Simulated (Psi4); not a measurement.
**Run report: CaO, single-point calculation**

The run: single-point calculation of CaO (Calcium monoxide). Method and program: MP2/def2-TZVPD, RHF (Psi4 1.11).

The geometry comes from this level: GFN2-xTB.

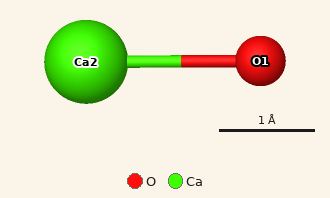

Figure 1. The structure (ball-and-stick view, seen on its broad side; atoms are numbered from 1 in the order of the input). Sticks mark near contacts. Bond lengths as drawn: Ca–O 1.85 Å.

### The input (cao.py)
```python
import psi4

psi4.set_memory(1600000000)
psi4.set_num_threads(1)
psi4.set_output_file('output.dat', False)

geom = psi4.geometry("""
0 1
O      0.00000000     0.00000000     0.00000000
Ca     0.00000000     0.00000000     3.48782971
units bohr
""")

psi4.set_options({
    'basis': 'def2-TZVPD',
    'reference': 'rhf',
    'scf_type': 'cd',
    'freeze_core': True,
    'mp2_type': 'df',
})

result = psi4.energy('mp2')
print(f'mp2 energy: {result:.10f} Eh')
```

Run on 1 thread of Intel Xeon @ 2.50GHz (Skylake/Cascade Lake), 16 GiB of memory available, shared host.

Command:
```bash
python cao.py
```

### The program's output
```
Psi4 1.11 release

   => Loading Basis Set <=

    Name: DEF2-TZVPD
    Role: ORBITAL
    Keyword: BASIS

         ---------------------------------------------------------
                                   SCF
                              RHF Reference
                        1 Threads,   1525 MiB Core
         ---------------------------------------------------------

  ==> Geometry <==

    Molecular point group: c2v
    Full point group: C_inf_v

    Geometry (in Bohr), charge = 0, multiplicity = 1:

       Center              X                  Y                   Z               Mass
    ------------   -----------------  -----------------  -----------------  -----------------
         O            0.000000000000     0.000000000000    -2.490867141030    15.994914619570
         CA           0.000000000000     0.000000000000     0.996962568970    39.962590863000

  Running in c2v symmetry.

  Rotational constants: A = ************  B =      0.43322  C =      0.43322 [cm^-1]
  Rotational constants: A = ************  B =  12987.54817  C =  12987.54817 [MHz]
  Nuclear repulsion =   45.873799268714883

  Charge       = 0
  Multiplicity = 1
  Electrons    = 28
  Nalpha       = 14
  Nbeta        = 14

  ==> Algorithm <==

  SCF Algorithm Type is CD.
  DIIS enabled.
  MOM disabled.
  Fractional occupation disabled.
  Guess Type is SAD.
  Energy threshold   = 1.00e-08
  Density threshold  = 1.00e-08
  Integral threshold = 1.00e-12

  ==> Primary Basis <==

  Basis Set: DEF2-TZVPD
    Blend: DEF2-TZVPD
    Number of shells: 28
    Number of basis functions: 76
    Number of Cartesian functions: 85
    Spherical Harmonics?: true
    Max angular momentum: 3

  ==> Integral Setup <==

  ==> CDJK: Cholesky-decomposed J/K Matrices <==

    J tasked:                     Yes
    K tasked:                     Yes
    wK tasked:                     No
    Integrals threads:              1
    Memory [MiB]:                1144
    Algorithm:                   Core
    Integral Cache:              NONE
    Schwarz Cutoff:             1E-12
    Cholesky tolerance:      1.00E-04
    No. Cholesky vectors:         357

  Minimum eigenvalue in the overlap matrix is 1.3984985910E-03.
  Reciprocal condition number of the overlap matrix is 2.9301906887E-04.
    Using symmetric orthogonalization.

  ==> Pre-Iterations <==

  SCF Guess: Superposition of Atomic Densities via on-the-fly atomic UHF (no occupation information).

   -------------------------
    Irrep   Nso     Nmo
   -------------------------
     A1        35      35
     A2         7       7
     B1        17      17
     B2        17      17
   -------------------------
    Total      76      76
   -------------------------

  ==> Iterations <==

                        Total Energy        Delta E     RMS |[F,P]|

   @RHF iter SAD:  -750.56406897901206   -7.50564e+02   0.00000e+00
   @RHF iter   1:  -751.15952830660933   -5.95459e-01   2.18934e-02 ADIIS/DIIS
   @RHF iter   2:  -743.90472640892722    7.25480e+00   4.41213e-02 ADIIS/DIIS
   @RHF iter   3:  -751.51746807948723   -7.61274e+00   6.38716e-03 ADIIS/DIIS
   @RHF iter   4:  -751.56747899970333   -5.00109e-02   1.83120e-03 ADIIS/DIIS
   @RHF iter   5:  -751.57168900811428   -4.21001e-03   7.94678e-04 ADIIS/DIIS
   @RHF iter   6:  -751.57211020278646   -4.21195e-04   1.90893e-04 ADIIS/DIIS
   @RHF iter   7:  -751.57213600151590   -2.57987e-05   8.68499e-05 DIIS
   @RHF iter   8:  -751.57214270117345   -6.69966e-06   1.12427e-05 DIIS
   @RHF iter   9:  -751.57214306565766   -3.64484e-07   8.05027e-06 DIIS
   @RHF iter  10:  -751.57214317701403   -1.11356e-07   1.43365e-06 DIIS
   @RHF iter  11:  -751.57214318844706   -1.14330e-08   8.90726e-07 DIIS
   @RHF iter  12:  -751.57214318935155   -9.04492e-10   1.41718e-07 DIIS
   @RHF iter  13:  -751.57214318944045   -8.89031e-11   4.78705e-08 DIIS
   @RHF iter  14:  -751.57214318946023   -1.97815e-11   1.62079e-08 DIIS
   @RHF iter  15:  -751.57214318946342   -3.18323e-12   4.10039e-09 DIIS
  Energy and wave function converged.

  ==> Post-Iterations <==

    Orbital Energies [Eh]
    ---------------------

    Doubly Occupied:

       1A1  -149.270088     2A1   -20.352234     3A1   -16.715042
       4A1   -13.524257     1B1   -13.524212     1B2   -13.524212
       5A1    -2.143723     6A1    -1.280890     2B2    -1.254370
       2B1    -1.254370     7A1    -0.971958     8A1    -0.287192
       3B2    -0.278118     3B1    -0.278117

    Virtual:

       9A1    -0.024458     4B2     0.027458     4B1     0.027460
      10A1     0.062412    11A1     0.127120    12A1     0.141567
       1A2     0.141605    13A1     0.144795     5B2     0.153517
       5B1     0.153519    14A1     0.223892     6B2     0.226286
       6B1     0.226290     7B1     0.262773     7B2     0.262780
      15A1     0.318336    16A1     0.388828    17A1     0.390953
       2A2     0.390983     8B2     0.418003     8B1     0.418004
      18A1     0.560313    19A1     0.611956     3A2     0.611957
      20A1     0.746957     9B2     0.763177     9B1     0.763185
      10B1     0.953002    10B2     0.953004    21A1     1.080026
      22A1     1.167109    11B1     1.178506    11B2     1.178513
      23A1     1.266225     4A2     1.719484    24A1     1.719902
      25A1     1.771494    12B1     1.827942    12B2     1.827954
      26A1     2.051960     5A2     2.170665    27A1     2.170699
      13B1     2.236699    13B2     2.236705    28A1     2.728063
      14B1     3.310780    14B2     3.310791    29A1     3.539482
      30A1     3.617375    31A1     5.774897     6A2     5.774901
      15B2     5.786105    15B1     5.786105    16B2     5.822205
      16B1     5.822206    32A1     5.929274     7A2     7.098406
      33A1     7.098430    17B1     7.143085    17B2     7.143100
      34A1     7.337082    35A1    45.038245

    Final Occupation by Irrep:
             A1    A2    B1    B2
    DOCC [     8,    0,    3,    3 ]
    NA   [     8,    0,    3,    3 ]
    NB   [     8,    0,    3,    3 ]

  @RHF Final Energy:  -751.57214318946342

   => Energetics <=

    Nuclear Repulsion Energy =             45.8737992687148832
    One-Electron Energy =               -1125.5743203804652239
    Two-Electron Energy =                 328.1283779222869725
    Total Energy =                       -751.5721431894633042

Computation Completed

Properties will be evaluated at   0.000000,   0.000000,   0.000000 [a0]

Properties computed using the SCF density matrix

 Multipole Moments:

 ------------------------------------------------------------------------------------
     Multipole            Electronic (a.u.)      Nuclear  (a.u.)        Total (a.u.)
 ------------------------------------------------------------------------------------

 L = 1.  Multiply by 2.5417464519 to convert [e a0] to [Debye]
 Dipole X            :          0.0000000            0.0000000            0.0000000
 Dipole Y            :          0.0000000            0.0000000            0.0000000
 Dipole Z            :          4.5448990            0.0123143            4.5572132
 Magnitude           :                                                    4.5572132

 ------------------------------------------------------------------------------------

	total time  =          2 seconds =       0.03 minutes

  //>>>>>>>>>>>>>>>>>>>>>>>>>>>>>>>>>>>//
  //               DFMP2               //
  //<<<<<<<<<<<<<<<<<<<<<<<<<<<<<<<<<<<//

   => Loading Basis Set <=

    Name: (DEF2-TZVPD AUX)
    Role: RIFIT
    Keyword: DF_BASIS_MP2

	 --------------------------------------------------------
	                          DF-MP2
	      2nd-Order Density-Fitted Moller-Plesset Theory
	              RMP2 Wavefunction,   1 Threads

	 --------------------------------------------------------

   => Auxiliary Basis Set <=

  Basis Set: (DEF2-TZVPD AUX)
    Blend: DEF2-TZVPD-RI
    Number of shells: 57
    Number of basis functions: 197
    Number of Cartesian functions: 242
    Spherical Harmonics?: true
    Max angular momentum: 4

	 --------------------------------------------------------
	                 NBF =    76, NAUX =   197
	 --------------------------------------------------------
	   CLASS    FOCC     OCC    AOCC    AVIR     VIR    FVIR
	   PAIRS      10      14       4      62      62       0
	 --------------------------------------------------------

	-----------------------------------------------------------
	 ==================> DF-MP2 Energies <====================
	-----------------------------------------------------------
	 Reference Energy          =    -751.5721431894634179 [Eh]
	 Singles Energy            =      -0.0000000000000000 [Eh]
	 Same-Spin Energy          =      -0.0851524110178501 [Eh]
	 Opposite-Spin Energy      =      -0.2174470688135034 [Eh]
	 Correlation Energy        =      -0.3025994798313535 [Eh]
	 Total Energy              =    -751.8747426692947329 [Eh]
	-----------------------------------------------------------
	 ================> DF-SCS-MP2 Energies <==================
	-----------------------------------------------------------
	 SCS Same-Spin Scale       =       0.3333333333333333 [-]
	 SCS Opposite-Spin Scale   =       1.2000000000000000 [-]
	 SCS Same-Spin Energy      =      -0.0283841370059500 [Eh]
	 SCS Opposite-Spin Energy  =      -0.2609364825762041 [Eh]
	 SCS Correlation Energy    =      -0.2893206195821542 [Eh]
	 SCS Total Energy          =    -751.8614638090455173 [Eh]
	-----------------------------------------------------------

	total time  =          0 seconds =       0.00 minutes
```

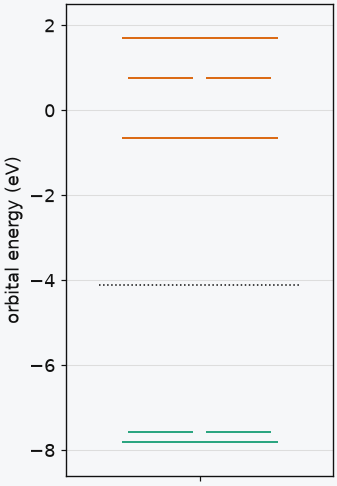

Figure 2. Orbital energies near the frontier (SCF reference); the dotted line parts filled from empty levels, and levels within 0.02 eV of each other stand side by side. Highest filled −7.57 eV, lowest empty −0.67 eV, 6.90 eV apart.

### Summary

- outcome: converged
- total energy: −751.874743 hartree
- SCF energy: −751.572143 hartree
- MP2 energy: −751.874743 hartree
- correlation energy: −0.302599 hartree
- basis functions: 76
- HOMO of the SCF reference: −7.57 eV
- LUMO of the SCF reference: −0.67 eV
- wall time: 4.2 s
- peak memory: 0.25 GiB
